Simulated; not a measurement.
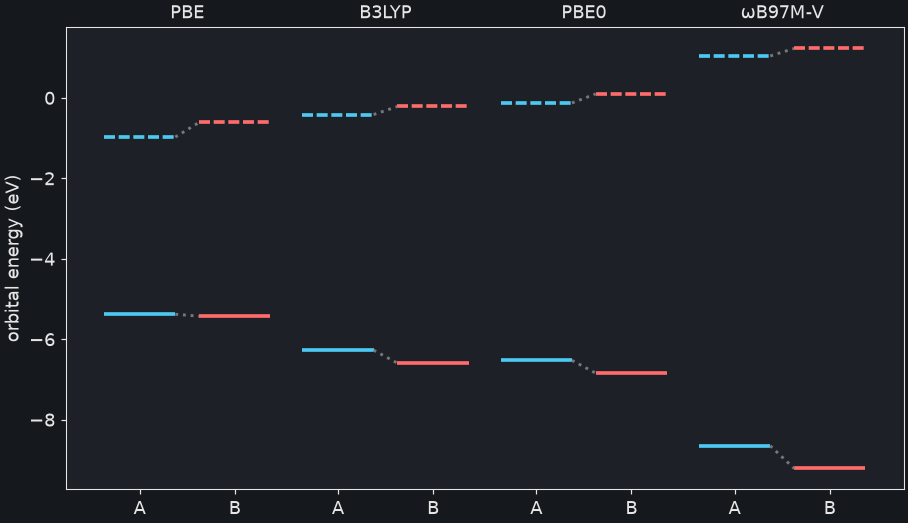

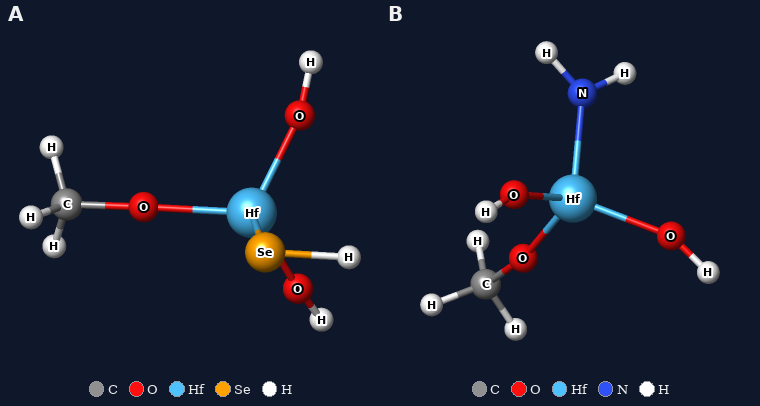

One change: A, CH₆HfO₃Se (SMILES C[O][Hf]([OH])([OH])[SeH]), becomes B, CH₇HfNO₃ (SMILES C[O][Hf]([NH2])([OH])[OH]). SeH on Hf is replaced by NH₂. HOMO (solid) and LUMO (dashed) computed in def2-TZVPP at PBE0-D4/def2-TZVP geometries, both minima by their frequencies, gas phase. Empty levels above zero depend strongly on the basis.

Q: What does the change do to HOMO and LUMO?

A: PBE: the HOMO falls by 0.05 eV, the LUMO rises by 0.36 eV, and the separation goes from 4.41 to 4.82 eV. B3LYP: the HOMO falls by 0.32 eV, the LUMO rises by 0.20 eV, and the separation goes from 5.86 to 6.38 eV. PBE0: the HOMO falls by 0.32 eV, the LUMO rises by 0.23 eV, and the separation goes from 6.40 to 6.94 eV. ωB97M-V: the HOMO falls by 0.56 eV, the LUMO rises by 0.19 eV, and the separation goes from 9.69 to 10.44 eV.

Q: Do the functionals agree on the effect?

A: They agree on the direction for both levels; the HOMO shift lies between −0.56 and −0.05 eV and the LUMO shift between 0.19 and 0.36 eV, while the separations themselves differ by up to 5.6 eV between functionals.

Caveats: core potentials past krypton; spin-orbit coupling is left out, and with Hf it can shift these values; one conformer of each flexible molecule.
